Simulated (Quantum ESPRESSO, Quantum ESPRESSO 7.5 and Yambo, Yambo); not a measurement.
**Quasiparticle gap of Te2W (2H monolayer) in Yambo**

How does a plane-wave GW calculation on Te2W (2H monolayer) run from the first input to the gap?

Program: Quantum ESPRESSO 7.5 and Yambo 5.3.0. Level of theory: PBE and many-body steps on it, plane waves. Results are calculated unless marked as measured.

## (1) Set-up

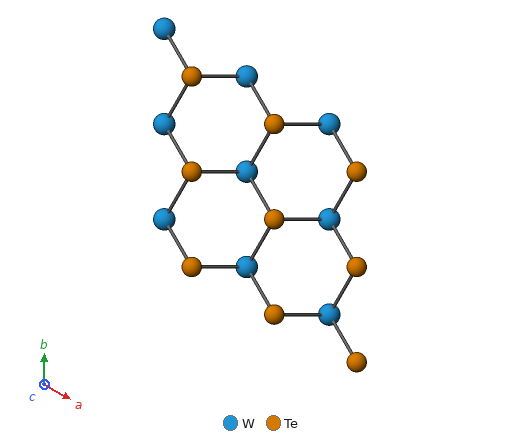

The cell as given, from above (tungsten blue, tellurium orange). 3×3×1 cells are drawn.

The cell holds 3 atoms: 1 W and 2 Te. Cell: a = 3.563 Å, b = 3.563 Å, c = 17.000 Å, α = 90.0°, β = 90.0°, γ = 120.0°. Vacuum lies along c.

The structure was relaxed with PBE. The runs that relaxed it are not among those shown.

## (2) Ground state

This step: Quantum ESPRESSO 7.5; DFT, PBE with spin-orbit coupling, plane waves, norm-conserving pseudopotentials.

The ground-state density comes first.

Contents of pw.in:

```
&control
  calculation = 'scf'
  prefix = 'x'
  outdir = 'o'
  pseudo_dir = 'pseudo'
/
&system
  ibrav = 0
  nat = 3
  ntyp = 2
  ecutwfc = 88.0
  nbnd = 72
  force_symmorphic = .true.
  noncolin = .true.
  lspinorb = .true.
/
&electrons
  conv_thr = 1e-10
  electron_maxstep = 80
  mixing_beta = 0.5
/
ATOMIC_SPECIES
  W 183.84 W.upf
  Te 127.6 Te.upf
CELL_PARAMETERS angstrom
  3.5631812421 -0.0000000000 0.0000000000
  -1.7815906210 3.0858054739 0.0000000000
  0.0000000000 0.0000000000 17.0000000000
ATOMIC_POSITIONS crystal
  W 0.3333333333 0.6666666667 0.5000000000
  Te 0.6666666667 0.3333333333 0.6068176499
  Te 0.6666666667 0.3333333333 0.3931823501
K_POINTS automatic
  12 12 1 0 0 0
```

Command:

```
$ OMP_NUM_THREADS=1 mpirun -n 4 pw.x -nk 4 -in pw.in > pw.out
```

Log:

```text
Program PWSCF v.7.5 starts

     This program is part of the open-source Quantum ESPRESSO suite
     for quantum simulation of materials; please cite
         "P. Giannozzi et al., J. Phys.:Condens. Matter 21 395502 (2009);
         "P. Giannozzi et al., J. Phys.:Condens. Matter 29 465901 (2017);
         "P. Giannozzi et al., J. Chem. Phys. 152 154105 (2020);
     in publications or presentations arising from this work. More details at
     Message from routine setup:
     using ibrav=0 with symmetry is DISCOURAGED, use correct ibrav instead

     G-vector sticks info

     bravais-lattice index     =            0
     lattice parameter (alat)  =       6.7334  a.u.
     unit-cell volume          =    1261.3975 (a.u.)^3
     number of atoms/cell      =            3
     number of atomic types    =            2
     number of electrons       =        62.00
     number of Kohn-Sham states=           72
     kinetic-energy cutoff     =      88.0000  Ry
     charge density cutoff     =     352.0000  Ry
     scf convergence threshold =      1.0E-10
     mixing beta               =       0.5000
     number of iterations used =            8  plain     mixing
     Exchange-correlation= PBE
                           (   1   4   3   4   0   0   0)
     Non magnetic calculation with spin-orbit

     celldm(1)=   6.733437  celldm(2)=   0.000000  celldm(3)=   0.000000
     celldm(4)=   0.000000  celldm(5)=   0.000000  celldm(6)=   0.000000

     crystal axes: (cart. coord. in units of alat)
               a(1) = (   1.000000  -0.000000   0.000000 )
               a(2) = (  -0.500000   0.866025   0.000000 )
               a(3) = (   0.000000   0.000000   4.771017 )

     reciprocal axes: (cart. coord. in units 2 pi/alat)
               b(1) = (  1.000000  0.577350 -0.000000 )
               b(2) = (  0.000000  1.154701 -0.000000 )
               b(3) = ( -0.000000 -0.000000  0.209599 )
     Pseudo is Norm-conserving + core correction, Zval = 14.0
     Generated using ONCVPSP code by D. R. Hamann
     Using radial grid of 1396 points, 14 beta functions with:
     Pseudo is Norm-conserving + core correction, Zval = 24.0
     Generated using ONCVPSP code by D. R. Hamann
     Using radial grid of 1324 points, 10 beta functions with:
     W                14.00   183.84000     W ( 1.00)
     Te               24.00   127.60000     Te( 1.00)

     12 Sym. Ops. (no inversion) found

   Cartesian axes

     site n.     atom                  positions (alat units)
         1        W      tau(   1) = (  -0.0000000   0.5773503   2.3855087  )
         2        Te     tau(   2) = (   0.5000000   0.2886751   2.8951376  )
         3        Te     tau(   3) = (   0.5000000   0.2886751   1.8758799  )

     number of k points=    19
                       cart. coord. in units 2pi/alat
        k(    1) = (   0.0000000   0.0000000   0.0000000), wk =   0.0069444
        k(    2) = (   0.0000000   0.0962250   0.0000000), wk =   0.0416667
        k(    3) = (   0.0000000   0.1924501   0.0000000), wk =   0.0416667
        k(    4) = (   0.0000000   0.2886751   0.0000000), wk =   0.0416667
        k(    5) = (   0.0000000   0.3849002   0.0000000), wk =   0.0416667
        k(    6) = (   0.0000000   0.4811252   0.0000000), wk =   0.0416667
        k(    7) = (   0.0000000  -0.5773503   0.0000000), wk =   0.0208333
        k(    8) = (   0.0833333   0.1443376   0.0000000), wk =   0.0416667
        k(    9) = (   0.0833333   0.2405626   0.0000000), wk =   0.0833333
        k(   10) = (   0.0833333   0.3367877   0.0000000), wk =   0.0833333
     [... 7 further rows ...]
        k(   18) = (   0.2500000   0.5292377   0.0000000), wk =   0.0833333
        k(   19) = (   0.3333333   0.5773503   0.0000000), wk =   0.0138889

     Dense  grid:   140513 G-vectors     FFT dimensions: (  45,  45, 192)

     Initial potential from superposition of free atoms

     starting charge      61.9990, renormalised to      62.0000
     Starting wfcs are   72 randomized atomic wfcs

     per-process dynamical memory:   428.6 Mb

     Self-consistent Calculation

     iteration #  1     ecut=    88.00 Ry     beta= 0.50

     Threshold (ethr) on eigenvalues was too large:
     Diagonalizing with lowered threshold

     total energy              =   -1276.39261266 Ry
     estimated scf accuracy    <       0.15397010 Ry

     iteration #  2     ecut=    88.00 Ry     beta= 0.50

     total energy              =   -1276.36705934 Ry
     estimated scf accuracy    <       0.72616656 Ry

     iteration #  3     ecut=    88.00 Ry     beta= 0.50

     total energy              =   -1276.45799150 Ry
     estimated scf accuracy    <       0.00675388 Ry

     iteration #  4     ecut=    88.00 Ry     beta= 0.50

     total energy              =   -1276.45887746 Ry
     estimated scf accuracy    <       0.00051547 Ry

     iteration #  5     ecut=    88.00 Ry     beta= 0.50

     total energy              =   -1276.45893553 Ry
     estimated scf accuracy    <       0.00003471 Ry

     iteration #  6     ecut=    88.00 Ry     beta= 0.50

     total energy              =   -1276.45894223 Ry
     estimated scf accuracy    <       0.00000616 Ry

     iteration #  7     ecut=    88.00 Ry     beta= 0.50

     total energy              =   -1276.45894293 Ry
     estimated scf accuracy    <       0.00000031 Ry

     iteration #  8     ecut=    88.00 Ry     beta= 0.50

     total energy              =   -1276.45894303 Ry
     estimated scf accuracy    <       0.00000011 Ry

     iteration #  9     ecut=    88.00 Ry     beta= 0.50

     total energy              =   -1276.45894304 Ry
     estimated scf accuracy    <          5.2E-09 Ry

     iteration # 10     ecut=    88.00 Ry     beta= 0.50

     total energy              =   -1276.45894304 Ry
     estimated scf accuracy    <          5.5E-10 Ry

     iteration # 11     ecut=    88.00 Ry     beta= 0.50

     End of self-consistent calculation

          k = 0.0000 0.0000 0.0000 ( 17489 PWs)   bands (ev):

  -156.2156-156.2156-156.2156-156.2156-113.0328-113.0328-113.0328-113.0328
  -103.3453-103.3453-103.3453-103.3453-103.3053-103.3053-103.3052-103.3052
   -70.8582 -70.8582 -42.2677 -42.2677 -34.5341 -34.5341 -34.5275 -34.5275
   -34.4815 -34.4815 -34.4813 -34.4813 -33.0843 -33.0843 -33.0754 -33.0754
   -33.0707 -33.0707 -33.0330 -33.0330 -33.0166 -33.0166 -33.0148 -33.0148
   -32.4867 -32.4867 -32.4186 -32.4186 -10.0412 -10.0412  -8.8883  -8.8883
    -2.6536  -2.6536   0.7214   0.7214   0.9868   0.9868   1.3197   1.3197
     1.6485   1.6485   2.2467   2.2467   2.5682   2.5682   5.5705   5.5705
     5.9575   5.9575   6.2283   6.2283   6.4745   6.4745   6.7494   6.7494

          k = 0.0000 0.0962 0.0000 ( 17521 PWs)   bands (ev):

  -156.2156-156.2156-156.2156-156.2156-113.0328-113.0328-113.0328-113.0328
  -103.3453-103.3453-103.3453-103.3453-103.3053-103.3053-103.3052-103.3052
   -70.8580 -70.8580 -42.2688 -42.2688 -34.5336 -34.5336 -34.5276 -34.5276
   -34.4829 -34.4829 -34.4805 -34.4805 -33.0850 -33.0850 -33.0747 -33.0747
   -33.0701 -33.0701 -33.0342 -33.0342 -33.0168 -33.0168 -33.0144 -33.0144
[...]
k = 0.0000 0.1925 0.0000 ( 17517 PWs)   bands (ev):

  -156.2156-156.2156-156.2156-156.2156-113.0328-113.0328-113.0328-113.0328
  -103.3453-103.3453-103.3453-103.3453-103.3053-103.3053-103.3052-103.3052
[...]
-33.0679 -33.0679 -33.0365 -33.0365 -33.0170 -33.0170 -33.0137 -33.0137
   -32.4808 -32.4808 -32.4374 -32.4374  -9.6555  -9.6555  -8.6381  -8.6381
    -2.2198  -2.2198   0.0633   0.0633   0.3937   0.3937   1.2977   1.2977
     1.4402   1.4402   1.9263   1.9263   2.4026   2.4026   4.8674   4.8674
     5.1830   5.1830   5.5753   5.5753   6.3379   6.3379   7.3032   7.3032

          k = 0.0000 0.2887 0.0000 ( 17561 PWs)   bands (ev):

     [... further k-points ...]

     highest occupied, lowest unoccupied level (ev):     3.1925    3.9289

!    total energy              =   -1276.45894304 Ry
     estimated scf accuracy    <          3.0E-11 Ry

     The total energy is the sum of the following terms:
     one-electron contribution =   -3678.91411740 Ry
     hartree contribution      =    1800.55449734 Ry
     xc contribution           =    -180.74093622 Ry
     ewald contribution        =     782.64161325 Ry

     convergence has been achieved in  11 iterations

     XML data file, charge density, pseudopotentials, collected wavefunctions

=------------------------------------------------------------------------------=
   JOB DONE.
=------------------------------------------------------------------------------=
```

The job ended after 6.9 min (4 MPI ranks of Arm Neoverse V1, shared host; peak memory 2.5 GiB).

This step gave:

```yaml
total_energy: -17367.1087 eV
gap: 0.7365 eV
k_of_the_valence_top: 0.3333, 0.3333, 0
k_of_the_conduction_bottom: 0.3333, 0.3333, 0
least_direct_gap: 0.7365 eV
```

The gap is direct, at (0.333, 0.333, 0.000).

## (3) Bands along the symmetry lines

The cheap functional maps the bands first; the places of the edges decide which points the dearer methods must see.

Contents of pw.in:

```
&control
  calculation = 'bands'
  prefix = 'x'
  outdir = 'o'
  pseudo_dir = 'pseudo'
/
&system
  ibrav = 0
  nat = 3
  ntyp = 2
  ecutwfc = 88.0
  nbnd = 74
  force_symmorphic = .true.
  noncolin = .true.
  lspinorb = .true.
/
&electrons
  conv_thr = 1e-9
  electron_maxstep = 80
  diago_full_acc = .true.
  diago_thr_init = 5e-6
/
ATOMIC_SPECIES
  W 183.84 W.upf
  Te 127.6 Te.upf
CELL_PARAMETERS angstrom
  3.5631812421 -0.0000000000 0.0000000000
  -1.7815906210 3.0858054739 0.0000000000
  0.0000000000 0.0000000000 17.0000000000
ATOMIC_POSITIONS crystal
  W 0.3333333333 0.6666666667 0.5000000000
  Te 0.6666666667 0.3333333333 0.6068176499
  Te 0.6666666667 0.3333333333 0.3931823501
K_POINTS crystal
  25
  0.00000000 0.00000000 0.00000000 1
  0.06250000 0.00000000 0.00000000 1
  0.12500000 0.00000000 0.00000000 1
  0.18750000 0.00000000 0.00000000 1
  0.25000000 0.00000000 0.00000000 1
  0.31250000 0.00000000 0.00000000 1
  0.37500000 0.00000000 0.00000000 1
  0.43750000 0.00000000 0.00000000 1
  0.50000000 0.00000000 0.00000000 1
  0.47916667 0.04166667 0.00000000 1
  0.45833333 0.08333333 0.00000000 1
  0.43750000 0.12500000 0.00000000 1
  0.41666666 0.16666666 0.00000000 1
  0.39583333 0.20833333 0.00000000 1
  0.37500000 0.25000000 0.00000000 1
  0.35416666 0.29166666 0.00000000 1
  0.33333333 0.33333333 0.00000000 1
  0.29166666 0.29166666 0.00000000 1
  0.25000000 0.25000000 0.00000000 1
  0.20833333 0.20833333 0.00000000 1
  0.16666666 0.16666666 0.00000000 1
  0.12500000 0.12500000 0.00000000 1
  0.08333333 0.08333333 0.00000000 1
  0.04166667 0.04166667 0.00000000 1
  0.00000000 0.00000000 0.00000000 1
```

Log:

```text
[banner, memory and clock lines left out]
Program PWSCF v.7.5 starts

     Atomic positions and unit cell read from directory:
     o/x.save/

     Message from routine setup:
     using ibrav=0 with symmetry is DISCOURAGED, use correct ibrav instead

     G-vector sticks info

     bravais-lattice index     =            0
     lattice parameter (alat)  =       6.7334  a.u.
     unit-cell volume          =    1261.3975 (a.u.)^3
     number of atoms/cell      =            3
     number of atomic types    =            2
     number of electrons       =        62.00
     number of Kohn-Sham states=           74
     kinetic-energy cutoff     =      88.0000  Ry
     charge density cutoff     =     352.0000  Ry
     Exchange-correlation= PBE
                           (   1   4   3   4   0   0   0)
     Non magnetic calculation with spin-orbit

     celldm(1)=   6.733437  celldm(2)=   0.000000  celldm(3)=   0.000000
     celldm(4)=   0.000000  celldm(5)=   0.000000  celldm(6)=   0.000000

     crystal axes: (cart. coord. in units of alat)
               a(1) = (   1.000000  -0.000000   0.000000 )
               a(2) = (  -0.500000   0.866025   0.000000 )
               a(3) = (   0.000000   0.000000   4.771017 )

     reciprocal axes: (cart. coord. in units 2 pi/alat)
               b(1) = (  1.000000  0.577350 -0.000000 )
               b(2) = (  0.000000  1.154701 -0.000000 )
               b(3) = ( -0.000000 -0.000000  0.209599 )
     Pseudo is Norm-conserving + core correction, Zval = 14.0
     Generated using ONCVPSP code by D. R. Hamann
     Using radial grid of 1396 points, 14 beta functions with:
     Pseudo is Norm-conserving + core correction, Zval = 24.0
     Generated using ONCVPSP code by D. R. Hamann
     Using radial grid of 1324 points, 10 beta functions with:
     W                14.00   183.84000     W ( 1.00)
     Te               24.00   127.60000     Te( 1.00)

     12 Sym. Ops. (no inversion) found

   Cartesian axes

     site n.     atom                  positions (alat units)
         1        W      tau(   1) = (  -0.0000000   0.5773503   2.3855087  )
         2        Te     tau(   2) = (   0.5000000   0.2886751   2.8951376  )
         3        Te     tau(   3) = (   0.5000000   0.2886751   1.8758799  )

     number of k points=    25
                       cart. coord. in units 2pi/alat
        k(    1) = (   0.0000000   0.0000000   0.0000000), wk =   0.0400000
        k(    2) = (   0.0625000   0.0360844   0.0000000), wk =   0.0400000
        k(    3) = (   0.1250000   0.0721688   0.0000000), wk =   0.0400000
[...]
[... 13 further rows ...]
        k(   24) = (   0.0416667   0.0721688   0.0000000), wk =   0.0400000
        k(   25) = (   0.0000000   0.0000000   0.0000000), wk =   0.0400000

     Dense  grid:   140513 G-vectors     FFT dimensions: (  45,  45, 192)

     The potential is recalculated from file :
     o/x.save/charge-density

     Starting wfcs are   72 randomized atomic wfcs +    2 random wfcs

     Band Structure Calculation

     End of band structure calculation

          k = 0.0000 0.0000 0.0000 ( 17489 PWs)   bands (ev):

  -156.2156-156.2156-156.2156-156.2156-113.0328-113.0328-113.0328-113.0328
  -103.3454-103.3454-103.3453-103.3453-103.3053-103.3053-103.3053-103.3053
   -70.8583 -70.8583 -42.2678 -42.2678 -34.5342 -34.5342 -34.5275 -34.5275
   -34.4816 -34.4816 -34.4813 -34.4813 -33.0843 -33.0843 -33.0754 -33.0754
   -33.0707 -33.0707 -33.0330 -33.0330 -33.0166 -33.0166 -33.0149 -33.0149
[...]
7.3713   7.3713

          k = 0.0625 0.0361 0.0000 ( 17517 PWs)   bands (ev):

  -156.2156-156.2156-156.2156-156.2156-113.0328-113.0328-113.0328-113.0328
[...]
7.4373   7.4373

          k = 0.1250 0.0722 0.0000 ( 17521 PWs)   bands (ev):

[...]
7.6282   7.6282

[...]
k = 0.0417 0.0722 0.0000 ( 17518 PWs)   bands (ev):

[...]
7.4584   7.4598

          k = 0.0000 0.0000 0.0000 ( 17489 PWs)   bands (ev):

  -156.2156-156.2156-156.2156-156.2156-113.0328-113.0328-113.0328-113.0328
  -103.3454-103.3454-103.3453-103.3453-103.3053-103.3053-103.3053-103.3053
[...]
1.6484   1.6484   2.2466   2.2466   2.5681   2.5681   5.5704   5.5704
     5.9575   5.9575   6.2283   6.2283   6.4745   6.4745   6.7495   6.7495
     7.3713   7.3714

     XML data file, pseudopotentials, collected wavefunctions
```

Run time: 2.1 min. Hardware: 4 MPI ranks; peak memory 1.4 GiB; 8.4 min of CPU time.

This step gave:

| Quantity | Value |
| --- | --- |
| gap | 0.7365 eV |
| k of the valence top | 0.3333, 0.3333, 0 |
| k of the conduction bottom | 0.3333, 0.3333, 0 |
| least direct gap | 0.7365 eV |

The gap is 0.736 eV, as in the run before at this level.

Electronic bands along the path, in eV, zero at the top of the highest filled band:

| point | band 59 | band 60 | band 61 | band 62 | band 63 | band 64 | band 65 | band 66 |
| --- | --- | --- | --- | --- | --- | --- | --- | --- |
| Γ | -0.95 | -0.95 | -0.62 | -0.62 | 2.38 | 2.38 | 2.77 | 2.77 |
| M | -1.27 | -1.27 | -0.75 | -0.75 | 1.34 | 1.34 | 1.82 | 1.82 |
| K | -2.24 | -2.16 | -0.49 | 0.00 | 0.74 | 0.79 | 1.82 | 1.83 |
| Γ | -0.95 | -0.95 | -0.62 | -0.62 | 2.38 | 2.38 | 2.77 | 2.77 |

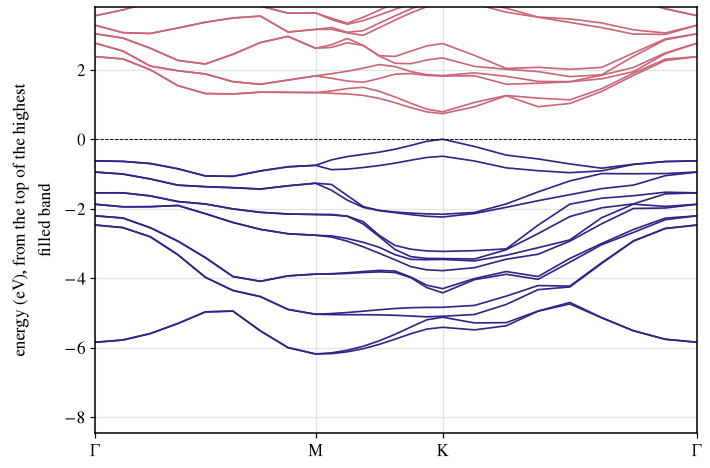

Electronic bands along the path; lines of filled and empty bands in two colours.

(Part 1 of 3 ends here.)

[Paths, hosts, dates, memory and timing lines, banners, echoed tables and standing remarks are left out of the program output.]

[Logs are printed without paths, hosts, clocks, repeated set-up lines and the standing remarks that a program may print on its own settings, such as how far it seeks lower states.]

[Runs of the session that timed out or met a known fault of the program may be left out.]

[Hosts, paths, dates, database ids (printed as entryN), source tags and the programs' standing remarks are cut or masked in the printed files.]
